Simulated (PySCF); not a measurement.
**Si2H4 (SMILES [SiH][SiH3]) at 6 levels**

Aim: a comparison of 6 runs (U-r2SCAN/STO-6G, UB2PLYP/STO-6G, UB3LYP/STO-6G, UM06-2X/STO-6G, UPBE0/STO-6G, FCI/STO-6G) of Si2H4. Input form: a Python script.

The results are computed with PySCF 2.14.0.

4 further runs of the same task are left out: 4 set aside as unsound or not needed.

### 1 The molecule

The species is Si2H4 (6 atoms), meant as a triplet with charge 0. SMILES: `[SiH][SiH3]`. The Si2–H6 distance was set to 3.242 Å, away from the relaxed value. At this shape a bond of the SMILES string is far longer than usual.

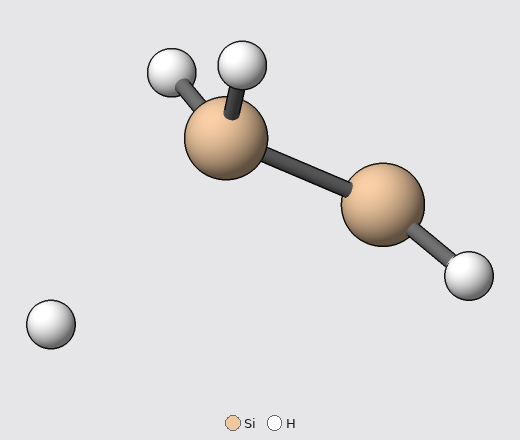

The structure, seen from a chosen angle (silicon light orange, hydrogen white).

### 2 The energy at U-r2SCAN/STO-6G (run 1)

Contents of run.py:

```python
from pyscf import gto, dft

mol = gto.M(
    atom='''
Si       0.813264      -2.590772      -1.075024
Si       0.190414      -0.491622      -1.608034
H        1.918474      -3.032712      -0.206614
H       -0.965986      -0.638822      -2.498384
H        1.205464       0.310438      -2.313464
H       -0.708920       1.369020       0.889660
''',
    max_memory=1860,
    charge=0,
    basis='sto-6g',
    spin=2,
    verbose=3,
)

ks = dft.UKS(mol)
ks.xc = 'r2scan'
ks.conv_tol = 1e-10
ks.grids.level = 5
ks.kernel()
if not ks.converged:
    ks = ks.newton().run(ks.mo_coeff, ks.mo_occ)

energy = ks.e_tot
print('E(%s) = %.9f' % ('R2SCAN', energy))
```

Started as:

```console
$ OMP_NUM_THREADS=1 python run.py
```

The program printed:

```text
WARN: HOMO -0.123092331258004 >= LUMO -0.177126457299499

WARN: HOMO -0.0706974404579239 >= LUMO -0.10145365757832

converged SCF energy = -578.950830515869  <S^2> = 2.0922672  2S+1 = 3.0608934
E(R2SCAN) = -578.950830516
```

It took 16 s on 1 thread of Arm Neoverse V1, shared host; peak memory 0.23 GiB.

### 3 A single-point energy at UB2PLYP/STO-6G (run 2)

Contents of input.py:

```python
from pyscf import gto, dft, mp

mol = gto.Mole()
mol.atom = '''
Si     1.536846    -4.895850    -2.031501
Si     0.359830    -0.929031    -3.038744
H      3.625390    -5.730995    -0.390444
H     -1.825449    -1.207199    -4.721262
H      2.277997     0.586643    -4.371813
H     -1.339665     2.587073     1.681214
'''
mol.max_memory = 1860
mol.basis = 'sto-6g'
mol.unit = 'bohr'
mol.spin = 2
mol.verbose = 4
mol.build()

ks = dft.UKS(mol, xc='0.53*HF + 0.47*B88, 0.73*LYP')
ks.grids.level = 5
ks.conv_tol = 1e-10
ks.kernel()
if not ks.converged:
    ks = ks.newton().run(ks.mo_coeff, ks.mo_occ)

pt = mp.MP2(ks, frozen=10).run()
energy = ks.e_tot + 0.27 * pt.e_corr
print('PT2 part  %.8f' % (0.27 * pt.e_corr))
print('E(%s) = %.9f' % ('B2PLYP', energy))
```

Started as:

```console
$ OMP_NUM_THREADS=1 python input.py
```

The program printed:

```text
PySCF version 2.14.0

[... 57 lines left out ...]
WARN: HOMO -0.0795029719901062 >= LUMO -0.151668002211262
[... 70 lines left out ...]
converged SCF energy = -578.651262156445  <S^2> = 2.0072993  2S+1 = 3.0048622
[... 1 line left out ...]
******** <class 'pyscf.mp.ump2.UMP2'> ********
nocc = (np.int64(7), np.int64(5)), nmo = (12, 12)
frozen orbitals 10
E(UMP2) = -578.769975546321  E_corr = -0.11871338987641
E(SCS-UMP2) = -578.782707519881  E_corr = -0.131445363436699
E_corr(same-spin) = -0.0127046589403768
E_corr(oppo-spin) = -0.106008730936033
PT2 part  -0.03205262
E(B2PLYP) = -578.683314772
```

Wall time 10 s (1 thread of Arm Neoverse V1, shared host); peak memory 0.21 GiB.

Runs 3 to 5 aren't shown in full; the table further down has their settings and results.

### 4 A single-point energy at FCI/STO-6G (run 6)

Contents of start.xyz:

```xyz
6
H4Si2
Si     0.813264    -2.590772    -1.075024
Si     0.190414    -0.491622    -1.608034
H      1.918474    -3.032712    -0.206614
H     -0.965986    -0.638822    -2.498384
H      1.205464     0.310438    -2.313464
H     -0.708920     1.369020     0.889660
```

Contents of run.py:

```python
from pyscf import gto, mcscf

system = gto.M(
    atom='start.xyz',
    spin=2,
    max_memory=1860,
    charge=0,
    verbose=3,
    basis='sto-6g',
)

mf = system.ROHF()
mf.conv_tol = 1e-10
mf.kernel()
if not mf.converged:
    mf = mf.newton().run(mf.mo_coeff, mf.mo_occ)

cas = mcscf.CASCI(mf, mf.mo_coeff.shape[-1] - 10, (system.nelec[0] - 10, system.nelec[1] - 10))  # full CI above the frozen core
cas.fix_spin_(ss=2.0)
cas.kernel()
energy = cas.e_tot
print('E = %.10f Eh' % energy)
```

Started as:

```console
$ OMP_NUM_THREADS=1 python run.py
```

The program printed:

```text
converged SCF energy = -577.827164082721
CASCI E = -577.956879486653  E(CI) = -21.4258773176006  S^2 = 2.0000000
E = -577.9568794867 Eh
```

Wall time 25 s (1 thread of Arm Neoverse V1, shared host); peak memory 0.25 GiB.

### 5 All runs side by side

| run | level | frozen core orbitals | integration grid | energy (Eh) | dipole moment (D) of the reference | HOMO energy (eV) | LUMO energy (eV) | wall time |
| --- | --- | --- | --- | --- | --- | --- | --- | --- |
| 1 | U-r2SCAN/STO-6G | – | 5 | -578.950831 | 0.78 | -1.45 | 0.40 | 16 s |
| 2 | UB2PLYP/STO-6G | 10 | 5 | -578.683315 | 0.78 | -2.83 | 2.53 | 10 s |
| 3 | UB3LYP/STO-6G | – | 5 | -579.000250 | 0.72 | -2.02 | 0.73 | 12 s |
| 4 | UM06-2X/STO-6G | – | 5 | -578.896005 | 0.68 | -2.98 | 2.42 | 98 s |
| 5 | UPBE0/STO-6G | – | 5 | -578.738224 | 0.64 | -2.18 | 1.19 | 9.6 s |
| 6 | FCI/STO-6G | 10 | – | -577.956879 | 0.99 | – | – | 25 s |

### 6 Results

```
                                           quantity          value
                                run 6: total energy  -577.95688 Eh
        run 6: dipole moment (Hartree–Fock density)         0.99 D
run 6: correlation energy (10 core orbitals frozen)     -129.7 mEh
```

Over runs 1, 2, 3, 4, 5 the dipole moment (its size) runs from 0.64 D (UPBE0/STO-6G) to 0.78 D (UB2PLYP/STO-6G). A double hybrid's value is that of its SCF part. Totals of different functionals can't be ranked against each other. In runs 1, 2, 3, 4, 5, 6 the basis is minimal, so the values are rough. Spin contamination of the reference: run 4 ⟨S²⟩ = 2.31. All runs together took 2.8 min, the longest 98 s.
